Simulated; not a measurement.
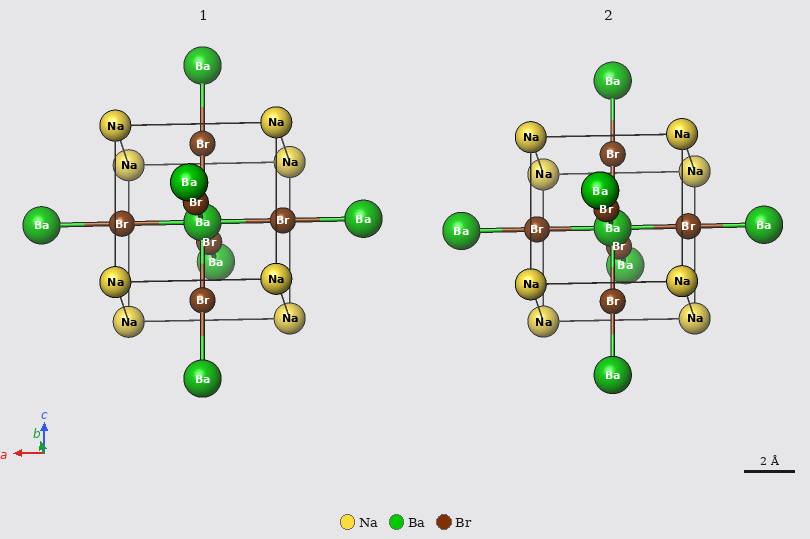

Two geometries of crystalline BaNaBr$_{3}$ (built on the cubic perovskite type), drawn at one scale. One is the start of a relaxation, the other its converged end. Style: ball-and-stick. Shown: the cell of the calculation, from a free direction.

All numbers below come from an electronic-structure code, DFT, PBEsol, plane waves, PAW. Set-up: plane-wave cutoff 420 eV; k-point mesh 4 × 4 × 4; occupations fermi dirac; smearing width 0.03 eV; no spin polarisation; cell and atoms relaxed; force threshold 0.01 eV/Å; at most 120 steps.

### Which one is relaxed?

Structure 2 is the relaxed one. After 4 accepted moves (5 points after the start) the energy has fallen by 69.8 meV per atom. All forces vanish by symmetry, so only the cell relaxes. Pressure: −1.95 GPa at the start and −0.01 GPa at the end. At 1 point the geometry stayed and the basis and grid were re-selected for the new cell (energy shift of 0.5 meV per atom at most each time). No atom moves by more than 0.005 Å relative to the cell. Cell: a = b = c 6.567 → 6.173 Å (−6.0 %). Volume −16.9 %. Near-neighbour distances that change, for instance: Ba–Br 3.284 → 3.087 Å. The space group stays Pm-3m (No. 221). Cost: 8.7 s on 2 threads of AMD EPYC 7R13 Processor (Zen 3), with other jobs on the host, peak memory 0.65 GiB.
